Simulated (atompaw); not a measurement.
Pseudopotential generation, with input and output: H

Hydrogen (H, Z = 1), core none, reference valence 1s1, valence charge 1. Computed at this level: PAW (atompaw) potential, PBE, scalar-relativistic, made with atompaw 4.2.0.5.

## The input
```
H 1
GGA-PBE scalarrelativistic loggrid 1500 logderivrange -2 5 176
1 0 0 0 0 0
1 0 1
0 0 0
v
1
0.95 0.90 0.46 0.70
y
-0.1
n
y
0.4
y
2.25
n
custom polynom gramschmidtortho gaussian
2 0 troulliermartins
0.95
0.95
0.80
0.95
```

The lines that ask for output files, and the closing END, are left off the end of the input.

Launched with:
```bash
atompaw < H.input > H.log
```

## Output
```
 Completed calculations for H (AE)

 Exchange-correlation type: GGA, Perdew-Burke-Ernzerhof

 Radial integration grid is logarithmic
 r0 =   6.3033849E-03 h =   6.3033849E-03   n =      1500 rmax =   8.0000000E+01

 Scalar relativistic calculation

 AEatom converged in  19 iterations
   nz     =   1.00
   delta  =       3.489477970278E-18

 All Electron Orbital energies:
  n  l      occupancy      energy
  1  0      1.0000000E+00 -4.7720390E-01

 Total energy
   Total                    :       -0.91786924245381

 ---
 Completed calculations for H (SC)

 Exchange-correlation type: GGA, Perdew-Burke-Ernzerhof

 Radial integration grid is logarithmic
 r0 =   6.3033849E-03 h =   6.3033849E-03   n =      1500 rmax =   8.0000000E+01

 Scalar relativistic calculation

 SCatom converged in   1 iterations
   nz     =   1.00
   delta  =       3.609819067908E-20

 Valence Electron Orbital energies:
  n  l      occupancy      energy
   1  0      1.0000000E+00 -4.7720390E-01

 Total energy
   Total                    :       -0.91786924245381
   Valence                  :       -0.91786924245381

 PAW parameters:
       lmax =            1
         rc =   0.94571194157889782
        irc =          797
   rc_shape =   0.89889493244792840
    rc_vloc =   0.45774798536580280
    rc_core =   0.69716199195530770
   Vloc: Norm-conserving Troullier-Martins with l= 2;e=   0.0000E+00
   Projector type: polynomial pseudization + Gram-Schmidt ortho.
   Gaussian compensation charge shape with gausstol =   1.0000E-04

 Number of basis functions     4
 No.   n  nodes  l      Energy         Cp coeff         Occ
  1    1    0    0   -0.4772039E+00  0.1000000E+01  0.1000000E+01
  2  999    1    0   -0.1000000E+00  0.1500874E-02  0.0000000E+00
  3  999    0    1    0.4000000E+00  0.1000000E+01  0.0000000E+00
  4  999    1    1    0.2250000E+01 -0.1436343E+00  0.0000000E+00

 Eigenvalues of overlap operator (in the basis of projectors):
    1        2.89739776E+00
    2        2.15361694E+02
    3        7.88618168E+02
    4        1.00677910E+08

 Orbital leakage outside PAW augmentation regions
   orb  is_core?  %out_of_sphere
   1 0    F          73.30

 Summary of PAW energies
   Total valence energy     :     -0.91788220301789
   Smooth energy            :      1.77976345973707
   One center               :     -2.69764566275496
   Smooth kinetic           :      0.83274794741935
   Vloc energy              :     -0.05462110811337
   Smooth exch-corr         :     -0.48986277250136
   One-center xc            :     -0.01286701650575
```

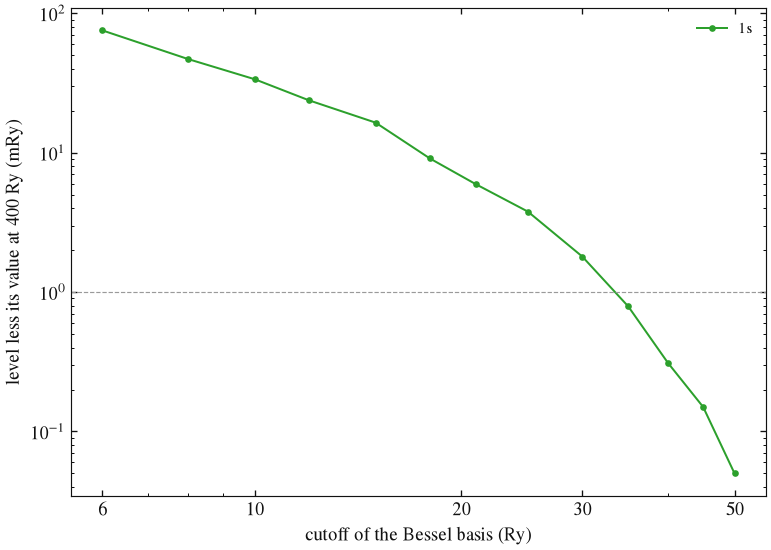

The pseudo-atom Hamiltonian at the reference potential is diagonalised in spherical Bessel functions (20 bohr box) up to the cutoff. Curves: distance of each valence level from its value at 400 Ry.

- Cutoffs from which each level stays within 1 mRy: 1s: 35 Ry.
- Cutoffs for 10 and 1 mRy in the occupation-weighted sum of levels: 18 Ry and 35 Ry, on the ladder of cutoffs that was run.

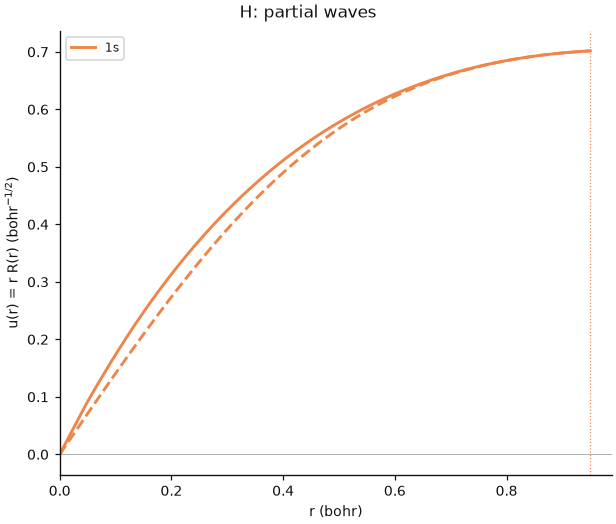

Partial waves u(r) = r R(r), all-electron (solid) and pseudo (dashed). Dotted lines mark the matching radii. Pseudo-waves: 1s has no node.

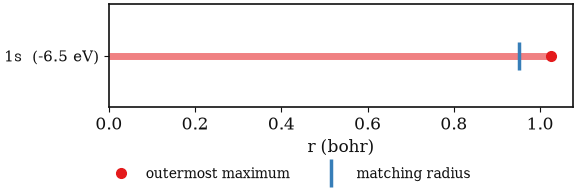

Outer shells of the all-electron reference atom: each bar runs from the outermost node (or the nucleus) to the outermost maximum of u(r); the tick is the radius chosen for the pseudo-wave. Shells without a tick have no pseudo-wave of their own. Levels, nodes and maxima are from ld1.x, scalar-relativistic.

- Radii against the shells: 1s: 0.95 bohr, inside the maximum.

## Summary

- outcome: generated
- cutoffs needed: 18 Ry and 35 Ry (the cutoffs, on a coarse ladder, from which the occupation-weighted sum of valence levels, in a spherical-Bessel basis at the reference potential, stays within 10 and 1 mRy of its value at 400 Ry); ghost states and empty shells don't enter this sum
- ghost test: no ghost state below the valence levels in the s, p, d, f channels (spherical-Bessel basis up to 400 Ry, 20 bohr box)
- lowest eigenvalue of the overlap operator S in a Bessel basis (separate test): 0.27 (p channel)
- overlap eigenvalues printed by atompaw (projector basis): 2.9, 215, 789, 1.01e+08
- share of each valence orbital outside the PAW sphere: 1s 73 %
- range over which the phases arctan(r u′/u) at the test radius agree within 0.05 rad (a looser test near the poles than one of phase shifts): s: over the whole range computed; p: over the whole range computed
- valence energy, all-electron and PAW: −0.9179 and −0.9179 Ry
- hardware: 1 CPU thread, shared host

## Notes

The largest overlap eigenvalue is huge, which shows projectors of very large norm; these can arise where the partial waves of a channel are much alike inside the sphere.

Run time: the atompaw run behind this took 0.2 s on one thread (processor not recorded).
